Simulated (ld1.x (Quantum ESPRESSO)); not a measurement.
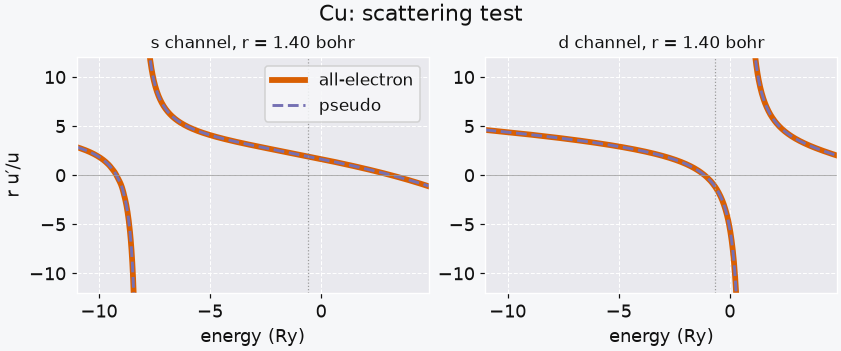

*Logarithmic derivatives r u′/u at the test radius against energy, all-electron atom (solid) and pseudo-atom (dashed). Here u = r R(r). The dotted line marks the reference energy of the channel. Not drawn: p: not judged.*

- Poles, where the radial function vanishes at the test radius: s: all-electron at -8.2 Ry, pseudo at -8.2 Ry; d: all-electron at 0.6 Ry, pseudo at 0.6 Ry.
- Zeros of the logarithmic derivative: s: all-electron -9.2 and 3.1 Ry, pseudo -9.2 and 3.2 Ry; d: all-electron -1.1 Ry, pseudo -1.1 Ry. The potential isn't sound: its overlap operator has a negative eigenvalue, -0.64. The p channel couldn't be tested for ghost states or cutoffs, since the overlap operator isn't positive definite there.

**Cu: pseudopotential generation**

Copper (Cu, Z = 29), core [Ne], reference valence 3s2 3p6 3d10 4s0.5 4p0 (an ion of charge +0.5), valence charge 19. Computed at this level: ultrasoft potential, PBE, scalar-relativistic, made with ld1.x (Quantum ESPRESSO) 7.5.

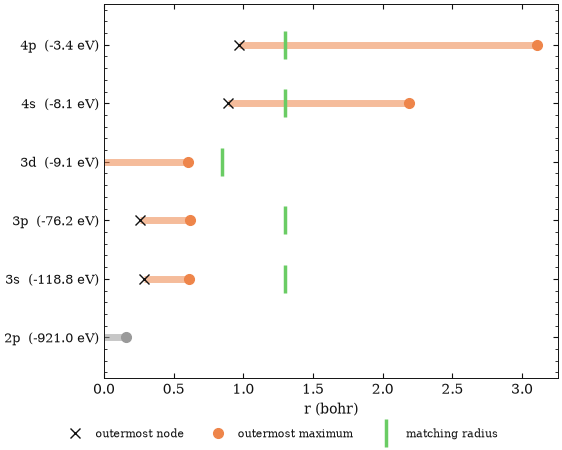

*Outer shells of the all-electron reference atom: each bar runs from the outermost node (or the nucleus) to the outermost maximum of u(r); the tick is the radius chosen for the pseudo-wave. Shells without a tick have no pseudo-wave of their own. Levels, nodes and maxima are from ld1.x, scalar-relativistic.*

- Radii against the shells: 3s: 1.30 bohr, outside the maximum; 3p: 1.30 bohr, outside the maximum; 3d: 0.85 bohr, outside the maximum; 4s: 1.30 bohr, between node and maximum; 4p: 1.30 bohr, between node and maximum.

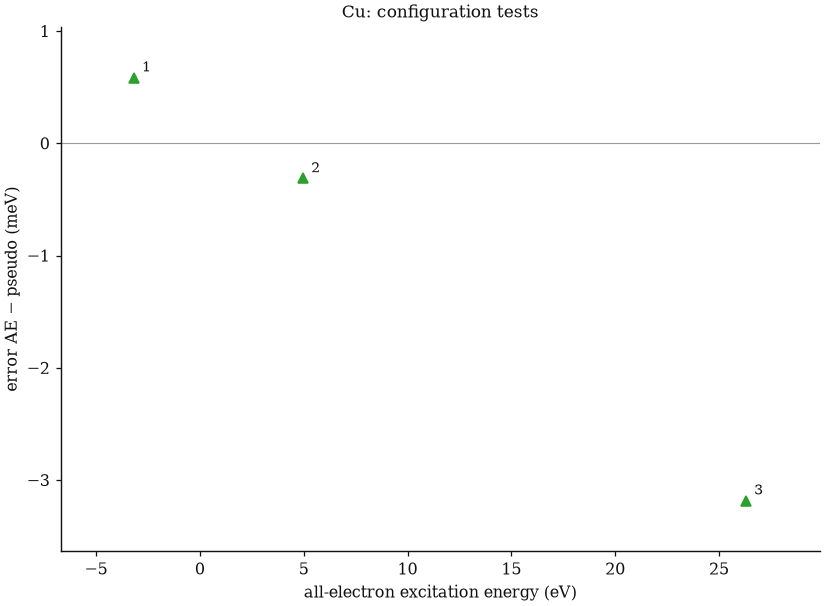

*Errors, all-electron minus pseudo, of the energies of valence configurations relative to the unpolarised reference 3s2 3p6 3d10 4s0.5 4p0. Points: 1 = 3s2 3p6 3d10 4s1 4p0; 2 = 3s2 3p6 3d10 4s0 4p0; 3 = 3s2 3p6 3d9 4s0 4p0. Not all tests gave a result: test run stopped at test 4 of 7 (negative rho).*

- Worst configuration: 3s2 3p6 3d9 4s0 4p0 (charge +2): the error is -3.2 meV on an all-electron energy of +26.32 eV relative to the reference, or 0.012 %.
- Configurations within 10 meV and within 50 meV: 3 and 3 of 3.
- Errors in meV: 3s2 3p6 3d10 4s1 4p0: +0.6; 3s2 3p6 3d10 4s0 4p0: -0.3; 3s2 3p6 3d9 4s0 4p0: -3.2.

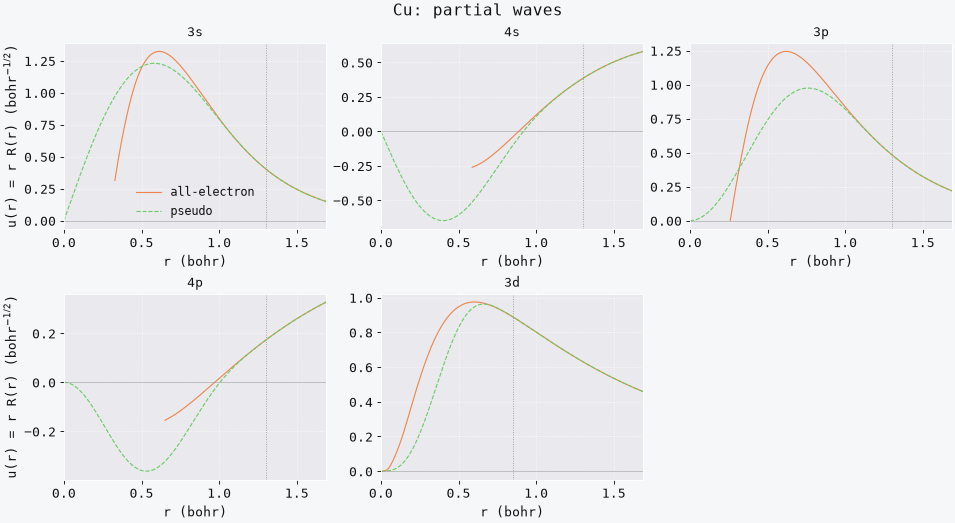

*Pseudo-waves (dashed) against the all-electron radial functions (solid). Dotted lines mark the matching radii. The innermost oscillations of some all-electron curves aren't drawn.*

Pseudo-waves: 3s has no node; 4s has a node at about 0.9 bohr; 3p has no node; 4p has a node at about 1.0 bohr; 3d has no node. A node in 4s and 4p is allowed, since a lower shell of the same l is also in the valence.

These pictures come from the run below.

Input:
```
 &input
   title='Cu', zed=29., rel=1, dft='PBE', iswitch=3,
   config='[Ar] 3d10 4s0.5 4p0',
   nld=3, rlderiv=1.40, eminld=-11.0, emaxld=5.0, deld=0.04
 /
 &inputp
   pseudotype=3, tm=.true., lloc=-2, rcloc=0.65,
   nlcc=.false.,
   which_augfun='PSQ', rmatch_augfun_nc=.true.,
   file_pseudopw='Cu.UPF', file_wfcaegen='ae.wfc', file_wfcncgen='nc.wfc', file_beta='beta', file_chi='chi', file_wfcusgen='us.wfc'
 /
6
3S  1  0   2.00   0.00  1.10  1.30  0.0
4S  2  0   0.50   0.00  1.10  1.30  0.0
3P  2  1   6.00   0.00  1.20  1.30  0.0
4P  3  1   0.00   0.00  1.20  1.30  0.0
3D  3  2  10.00   0.00  0.65  0.85  0.0
3D  3  2   0.00   4.65  0.65  0.85  0.0
 &test
   configts(1)='3s2 3p6 3d10 4s0.5 4p0'
 /
```

Input of the test run:
```
 &input
   title='Cu', zed=29., rel=1, dft='PBE', iswitch=2,
   config='[Ar] 3d10 4s0.5 4p0'
 /
 &test
   file_pseudo='Cu.UPF', nconf=8,
   configts(1)='3s2 3p6 3d10 4s0.5 4p0',
   configts(2)='3s2 3p6 3d10 4s1 4p0',
   configts(3)='3s2 3p6 3d10 4s0 4p0',
   configts(4)='3s2 3p6 3d9 4s0 4p0',
   configts(5)='3s2 3p5 3d10 4s1 4p0',
   configts(6)='3s2 3p6 3d9 4s1 4p1',
   configts(7)='3s2 3p6 3d9 4s1 4p0',
   configts(8)='3s2 3p6 3d8 4s0 4p0'
 /
```

Command:
```bash
ld1.x < Cu.in > Cu.out
```

The program's output:
```
     Program LD1 v.7.5
     --------------------------- All-electron run ----------------------------

     Cu
     scalar relativistic calculation

     atomic number is 29.00
     dft =PBE   lsd =0 sic =0 latt =0  beta=0.20 tr2=1.0E-14
     Exchange-correlation= PBE
                           (   1   4   3   4   0   0   0)
     mesh =1199 r(mesh) = 100.25372 a.u. xmin = -7.00 dx = 0.01250
     1 Ry =  13.60569312 eV, c = 137.03599908

     n l     nl                  e(Ry)          e(Ha)          e(eV)
     1 0     1S 1( 2.00)      -650.8493      -325.4246     -8855.2552
     2 0     2S 1( 2.00)       -78.3821       -39.1911     -1066.4429
     2 1     2P 1( 6.00)       -67.6890       -33.8445      -920.9554
     3 0     3S 1( 2.00)        -8.7305        -4.3653      -118.7845
     3 1     3P 1( 6.00)        -5.6036        -2.8018       -76.2404
     3 2     3D 1(10.00)        -0.6711        -0.3355        -9.1305
     4 0     4S 1( 0.50)        -0.5952        -0.2976        -8.0977
     4 1     4P 1( 0.00)        -0.2513        -0.1257        -3.4194

     final scf error:  2.1E-15 reached in  28 iterations

     Etot =   -3309.469123 Ry,   -1654.734561 Ha,  -45027.621283 eV

     Ekin =    3358.706701 Ry,    1679.353350 Ha,   45697.532660 eV
     Encl =   -7960.415538 Ry,   -3980.207769 Ha, -108306.970939 eV
     Eh   =    1427.162622 Ry,     713.581311 Ha,   19417.536678 eV
     Exc  =    -134.922908 Ry,     -67.461454 Ha,   -1835.719681 eV

     normalization and overlap integrals

     s(1S/1S) =  1.000000  <r> =   0.0521  <r2> =    0.0037  r(max) =   0.0341
     s(2S/2S) =  1.000000  <r> =   0.2352  <r2> =    0.0653  r(max) =   0.1960
     s(2P/2P) =  1.000000  <r> =   0.2064  <r2> =    0.0523  r(max) =   0.1585
     s(3S/3S) =  1.000000  <r> =   0.7123  <r2> =    0.5869  r(max) =   0.6112
     s(3P/3P) =  1.000000  <r> =   0.7500  <r2> =    0.6660  r(max) =   0.6189
     s(3D/3D) =  1.000000  <r> =   1.0309  <r2> =    1.4945  r(max) =   0.6036
     s(4S/4S) =  1.000000  <r> =   2.7469  <r2> =    8.8041  r(max) =   2.1874
     s(4P/4P) =  1.000000  <r> =   3.9806  <r2> =   18.7985  r(max) =   3.1040

     ------------------------ End of All-electron run ------------------------

     --------------------- Generating US pseudopotential ---------------------

      Generating local potential from pseudized AE potential:
      Matching radius rcloc =   0.6500
      Enforcing V''(0)=0 (lloc=-2)

      Local pseudo, rcloc= 0.643 Estimated cut-off energy=    74.19 Ry
      Wfc-us  3S rcutus= 1.294  Estimated cut-off energy=    32.96 Ry
      Wfc-us  4S rcutus= 1.294  Estimated cut-off energy=    67.90 Ry
      Wfc-us  3P rcutus= 1.294  Estimated cut-off energy=    50.57 Ry
      Wfc-us  4P rcutus= 1.294  Estimated cut-off energy=    95.07 Ry
      Wfc-us  3D rcutus= 0.846  Estimated cut-off energy=   158.06 Ry
      Wfc-us  3D rcutus= 0.846  Estimated cut-off energy=   190.94 Ry

     Q pseudized with Bessel functions
     Expected ecutrho=     988.6089 due to l1=  2   l2=  2

     ------------------- End of pseudopotential generation -------------------

     --------------------------- All-electron run ----------------------------

     Cu
     scalar relativistic calculation

     atomic number is 29.00
     dft =PBE   lsd =0 sic =0 latt =0  beta=0.20 tr2=1.0E-14
     Exchange-correlation= PBE
                           (   1   4   3   4   0   0   0)
     mesh =1199 r(mesh) = 100.25372 a.u. xmin = -7.00 dx = 0.01250
     1 Ry =  13.60569312 eV, c = 137.03599908

     n l     nl                  e(Ry)          e(Ha)          e(eV)
     1 0     1S 1( 2.00)      -650.8493      -325.4246     -8855.2552
     2 0     2S 1( 2.00)       -78.3821       -39.1911     -1066.4429
     2 1     2P 1( 6.00)       -67.6890       -33.8445      -920.9554
     3 0     3S 1( 2.00)        -8.7305        -4.3653      -118.7845
     3 1     3P 1( 6.00)        -5.6036        -2.8018       -76.2404
     3 2     3D 1(10.00)        -0.6711        -0.3355        -9.1305
     4 0     4S 1( 0.50)        -0.5952        -0.2976        -8.0977
     4 1     4P 1( 0.00)        -0.2513        -0.1257        -3.4194

     final scf error:  2.1E-15 reached in  28 iterations

     Etot =   -3309.469123 Ry,   -1654.734561 Ha,  -45027.621283 eV

     Ekin =    3358.706701 Ry,    1679.353350 Ha,   45697.532660 eV
     Encl =   -7960.415538 Ry,   -3980.207769 Ha, -108306.970939 eV
     Eh   =    1427.162622 Ry,     713.581311 Ha,   19417.536678 eV
     Exc  =    -134.922908 Ry,     -67.461454 Ha,   -1835.719681 eV

     normalization and overlap integrals

     s(1S/1S) =  1.000000  <r> =   0.0521  <r2> =    0.0037  r(max) =   0.0341
     s(2S/2S) =  1.000000  <r> =   0.2352  <r2> =    0.0653  r(max) =   0.1960
     s(2P/2P) =  1.000000  <r> =   0.2064  <r2> =    0.0523  r(max) =   0.1585
     s(3S/3S) =  1.000000  <r> =   0.7123  <r2> =    0.5869  r(max) =   0.6112
     s(3P/3P) =  1.000000  <r> =   0.7500  <r2> =    0.6660  r(max) =   0.6189
     s(3D/3D) =  1.000000  <r> =   1.0309  <r2> =    1.4945  r(max) =   0.6036
     s(4S/4S) =  1.000000  <r> =   2.7469  <r2> =    8.8041  r(max) =   2.1874
     s(4P/4P) =  1.000000  <r> =   3.9806  <r2> =   18.7985  r(max) =   3.1040

     ------------------------ End of All-electron run ------------------------

     Computing logarithmic derivative in   1.40351
     Computing logarithmic derivative in   1.40351
     Computing the partial wave expansion
     R is outside the sphere for l=    0 j= 0.00
     R is outside the sphere for l=    0 j= 0.00
     R is outside the sphere for l=    1 j= 0.00
     R is outside the sphere for l=    1 j= 0.00
     R is outside the sphere for l=    2 j= 0.00
     R is outside the sphere for l=    2 j= 0.00

     ---------------------- Testing the pseudopotential ----------------------

     Cu
     scalar relativistic calculation

     atomic number is 29.00   valence charge is 19.00
     dft =PBE   lsd =0 sic =0 latt =0  beta=0.20 tr2=1.0E-14
     mesh =1199 r(mesh) = 100.25372 xmin = -7.00 dx = 0.01250

     n l     nl             e AE (Ry)        e PS (Ry)    De AE-PS (Ry)
     1 0     3S   1( 2.00)       -8.73050       -8.73049       -0.00002
     2 1     3P   1( 6.00)       -5.60357       -5.60355       -0.00002
     3 2     3D   1(10.00)       -0.67108       -0.67107       -0.00001
     2 0     4S   1( 0.50)       -0.59517       -0.59516       -0.00000
     3 1     4P   1( 0.00)       -0.25132       -0.25131       -0.00001

     eps = 7.0E-16  iter =  8

     Etot =   -3309.469123 Ry,   -1654.734561 Ha,  -45027.621283 eV
     Etotps =  -459.944406 Ry,    -229.972203 Ha,   -6257.862447 eV

     Ekin =     158.497546 Ry,      79.248773 Ha,    2156.468971 eV
     Encl =   -1171.621237 Ry,    -585.810618 Ha,  -15940.719004 eV
     Ehrt =     415.754000 Ry,     207.877000 Ha,    5656.621344 eV
     Ecxc =     -45.809016 Ry,     -22.904508 Ha,    -623.263419 eV
     Epseu=     183.234300 Ry,      91.617150 Ha,    2493.029661 eV

     ---------------------- End of pseudopotential test ----------------------
```

Output of the test run (extracts):
```
     ---------------------- Testing the pseudopotential ----------------------

     Cu
     scalar relativistic calculation

     atomic number is 29.00   valence charge is 19.00
     dft =PBE   lsd =0 sic =0 latt =0  beta=0.20 tr2=1.0E-14
     mesh =1199 r(mesh) = 100.25372 xmin = -7.00 dx = 0.01250

     n l     nl             e AE (Ry)        e PS (Ry)    De AE-PS (Ry)
     1 0     3S   1( 2.00)       -8.73050       -8.73049       -0.00002
     2 1     3P   1( 6.00)       -5.60357       -5.60355       -0.00002
     3 2     3D   1(10.00)       -0.67108       -0.67107       -0.00001
     2 0     4S   1( 0.50)       -0.59517       -0.59516       -0.00000
     3 1     4P   1( 0.00)       -0.25132       -0.25131       -0.00001

     eps = 7.0E-16  iter =  8

     Etot =   -3309.469123 Ry,   -1654.734561 Ha,  -45027.621283 eV
     Etotps =  -459.944406 Ry,    -229.972203 Ha,   -6257.862447 eV

     Ekin =     158.497546 Ry,      79.248773 Ha,    2156.468971 eV
     Encl =   -1171.621237 Ry,    -585.810618 Ha,  -15940.719004 eV
     Ehrt =     415.754000 Ry,     207.877000 Ha,    5656.621344 eV
     Ecxc =     -45.809016 Ry,     -22.904508 Ha,    -623.263419 eV
     Epseu=     183.234300 Ry,      91.617150 Ha,    2493.029661 eV

     ---------------------- End of pseudopotential test ----------------------

     ---------------------- Testing the pseudopotential ----------------------

     Cu
     scalar relativistic calculation

     atomic number is 29.00   valence charge is 19.00
     dft =PBE   lsd =0 sic =0 latt =0  beta=0.20 tr2=1.0E-14
     mesh =1199 r(mesh) = 100.25372 xmin = -7.00 dx = 0.01250

     n l     nl             e AE (Ry)        e PS (Ry)    De AE-PS (Ry)
     1 0     3S   1( 2.00)       -8.43051       -8.43172        0.00121
     2 1     3P   1( 6.00)       -5.30241       -5.30754        0.00513  !
     3 2     3D   1(10.00)       -0.37027       -0.37030        0.00003
     2 0     4S   1( 1.00)       -0.33878       -0.33884        0.00006
     3 1     4P   1( 0.00)       -0.05121       -0.05121       -0.00000

     eps = 6.4E-15  iter = 13

     Etot =   -3309.701531 Ry,   -1654.850765 Ha,  -45030.783357 eV
     Etotps =  -460.176857 Ry,    -230.088429 Ha,   -6261.025101 eV
     dEtot_ae =      -0.232408 Ry
     dEtot_ps =      -0.232451 Ry,   Delta E=       0.000043 Ry

     Ekin =     158.931725 Ry,      79.465863 Ha,    2162.376278 eV
     Encl =   -1177.108783 Ry,    -588.554391 Ha,  -16015.380869 eV
     Ehrt =     421.372402 Ry,     210.686201 Ha,    5733.063592 eV
     Ecxc =     -45.961194 Ry,     -22.980597 Ha,    -625.333901 eV
     Epseu=     182.588992 Ry,      91.294496 Ha,    2484.249798 eV

     ---------------------- End of pseudopotential test ----------------------

     ---------------------- Testing the pseudopotential ----------------------

     Cu
     scalar relativistic calculation

     atomic number is 29.00   valence charge is 19.00
     dft =PBE   lsd =0 sic =0 latt =0  beta=0.20 tr2=1.0E-14
     mesh =1199 r(mesh) = 100.25372 xmin = -7.00 dx = 0.01250

     n l     nl             e AE (Ry)        e PS (Ry)    De AE-PS (Ry)
     1 0     3S   1( 2.00)       -9.06400       -9.06263       -0.00137
     2 1     3P   1( 6.00)       -5.93825       -5.93236       -0.00589  !
     3 2     3D   1(10.00)       -1.00387       -1.00386       -0.00002
     2 0     4S   1( 0.00)       -0.87409       -0.87400       -0.00008
     3 1     4P   1( 0.00)       -0.48142       -0.48146        0.00004

     eps = 6.3E-15  iter = 11

     Etot =   -3309.102669 Ry,   -1654.551334 Ha,  -45022.635421 eV
     Etotps =  -459.577930 Ry,    -229.788965 Ha,   -6252.876277 eV
     dEtot_ae =       0.366454 Ry
     dEtot_ps =       0.366477 Ry,   Delta E=      -0.000023 Ry

     Ekin =     157.807104 Ry,      78.903552 Ha,    2147.075026 eV
     Encl =   -1165.531132 Ry,    -582.765566 Ha,  -15857.858906 eV
     Ehrt =     409.673490 Ry,     204.836745 Ha,    5573.891780 eV
     Ecxc =     -45.646227 Ry,     -22.823114 Ha,    -621.048561 eV
     Epseu=     184.118836 Ry,      92.059418 Ha,    2505.064385 eV

     ---------------------- End of pseudopotential test ----------------------

     ---------------------- Testing the pseudopotential ----------------------

     Cu
     scalar relativistic calculation

     atomic number is 29.00   valence charge is 19.00
     dft =PBE   lsd =0 sic =0 latt =0  beta=0.20 tr2=1.0E-14
     mesh =1199 r(mesh) = 100.25372 xmin = -7.00 dx = 0.01250

     n l     nl             e AE (Ry)        e PS (Ry)    De AE-PS (Ry)
     1 0     3S   1( 2.00)      -10.31083      -10.31571        0.00488
     2 1     3P   1( 6.00)       -7.17487       -7.19428        0.01941  !
     3 2     3D   1( 9.00)       -2.17762       -2.17802        0.00040
     2 0     4S   1( 0.00)       -1.64243       -1.64251        0.00008
     3 1     4P   1( 0.00)       -1.12816       -1.12781       -0.00035

     eps = 7.0E-15  iter = 13

     Etot =   -3307.534761 Ry,   -1653.767381 Ha,  -45001.302955 eV
     Etotps =  -458.009811 Ry,    -229.004906 Ha,   -6231.540936 eV
     dEtot_ae =       1.934361 Ry
     dEtot_ps =       1.934595 Ry,   Delta E=      -0.000234 Ry

     Ekin =     155.456239 Ry,      77.728119 Ha,    2115.089879 eV
     Encl =   -1140.839059 Ry,    -570.419530 Ha,  -15521.906144 eV
     Ehrt =     388.156934 Ry,     194.078467 Ha,    5281.144134 eV
     Ecxc =     -44.645142 Ry,     -22.322571 Ha,    -607.428100 eV
     Epseu=     183.861217 Ry,      91.930608 Ha,    2501.559294 eV

     ---------------------- End of pseudopotential test ----------------------
```

Key numbers:

- outcome: generated, but the overlap operator is not positive, so unusable
- configuration tests: test run stopped at test 4 of 7 (negative rho)
- lowest eigenvalue of the overlap operator S in a Bessel basis (separate test): -0.64 (p channel); it is negative, so in a basis up to 400 Ry S is not positive definite
- density cutoff estimated by the generator: 989 Ry
- largest excitation error among the tests solved: -3.2 meV (all-electron minus pseudo) for 3s2 3p6 3d9 4s0 4p0
- range over which the phases arctan(r u′/u) at the test radius agree within 0.05 rad (a looser test near the poles than one of phase shifts): s: over the whole range computed; d: over the whole range computed; p: not judged
- hardware: 1 CPU thread, shared host
- wall time: 2.9 s

Notes:

The p channel couldn't be tested for ghost states or cutoffs, since the overlap operator isn't positive definite there.
